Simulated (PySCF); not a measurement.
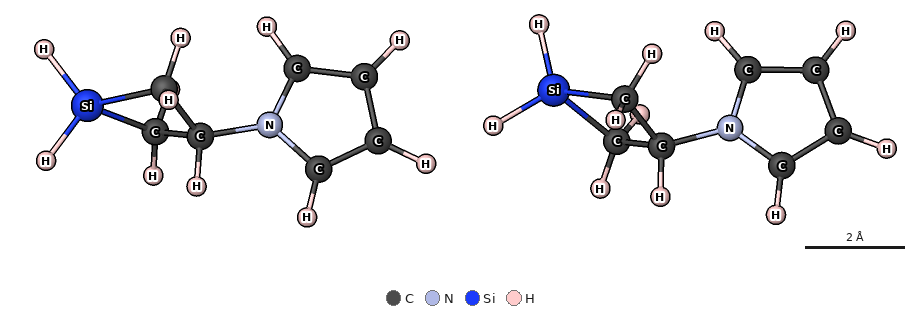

Two geometries of C7H11NSi, drawn at one scale. One is the start of a relaxation, the other its converged end. A ball-and-stick model, seen at a tilt.

Level of theory: PBE0-D3(BJ)/def2-SVP geometry optimisation, gas phase in PySCF 2.14.0, density-fitted response routines. 

Question: Which of the two is the end point?

Answer: The left one is the relaxed one. The start comes from GFN2-xTB. Its atoms were then displaced at random by about 0.01 Å. Over 15 geometry steps the energy falls by 0.304 eV. The largest move after the best rigid fit is that of an H atom, 0.91 Å. By element the largest moves are H 0.91 Å, Si 0.36 Å, C 0.23 Å, N 0.07 Å. Some distances before and after: C–N 1.318 → 1.370 Å, C–H 1.050 → 1.088 Å, H–Si 1.464 → 1.493 Å, C–N 1.469 → 1.445 Å. Bond angles that change, for instance: Si–C–H 117.2° → 124.1°, C–C–Si 91.8° → 86.8°, Si–C–H 119.0° → 123.9°. Among other motions, torsion angles change about C–C by about 25°, C–C by about 25°.

The PBE0-D3(BJ)/def2-SVP geometry optimisation behind this (20 atoms in its input) took 5.6 min of wall time on one thread of Intel Xeon Platinum 8259CL, with a peak memory of 0.95 GiB. The host was shared with other jobs.
